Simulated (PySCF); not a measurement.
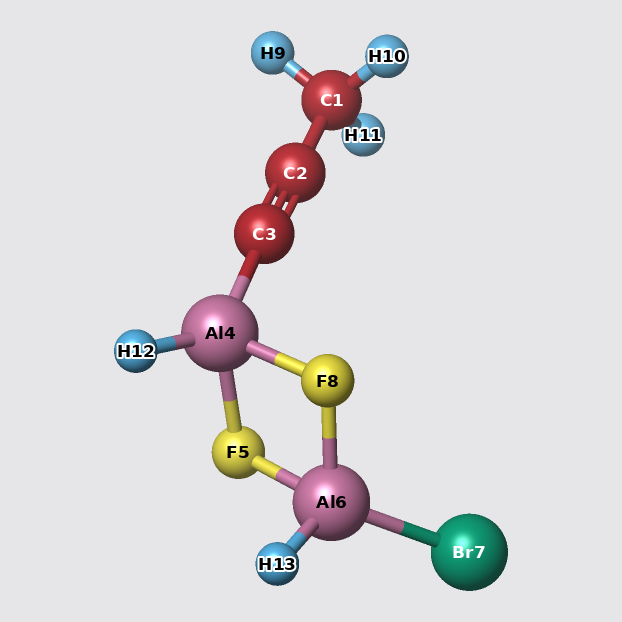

The computed structure is the end point of a GFN2-xTB optimisation. No frequency run is at hand to confirm it as a minimum. Method: B3LYP/pcJ-1 (pcSseg-1 on Br) indirect spin-spin coupling, non-relativistic, gas phase (PySCF 2.14.0). Isotopes: 27Al, 13C, 19F, 1H.

Give the spin–spin coupling constants of these pairs, with the number of bonds between them: Al4/F5, F5/Al6, Al6/F8, C3/F5, C3/F8, F5/H13, F5/H12, C2/F5.

```json
{"pair": "Al4, F5", "bonds apart": "1", "J (Hz)": "−220.9"}
{"pair": "F5, Al6", "bonds apart": "1", "J (Hz)": "−273.0"}
{"pair": "Al6, F8", "bonds apart": "1", "J (Hz)": "−273.3"}
{"pair": "C3, F5", "bonds apart": "2", "J (Hz)": "23.2"}
{"pair": "C3, F8", "bonds apart": "2", "J (Hz)": "23.2"}
{"pair": "F5, H13", "bonds apart": "2", "J (Hz)": "101.7"}
{"pair": "F5, H12", "bonds apart": "2", "J (Hz)": "79.3"}
{"pair": "C2, F5", "bonds apart": "3", "J (Hz)": "4.9"}
```

Density functionals are unreliable for couplings to fluorine, so those rows may be far off.

The geometry is semi-empirical. Around Al, Br such bond lengths and angles can be off by a tenth of an ångström or more and by several degrees, and values that hang on the shape move with them.

Cost: the PySCF run behind this (13 atoms in its input) took 3.7 min (wall time) on one thread of Arm Neoverse N1, with a peak memory of 1.3 GiB. The host was shared, so the time is rough.
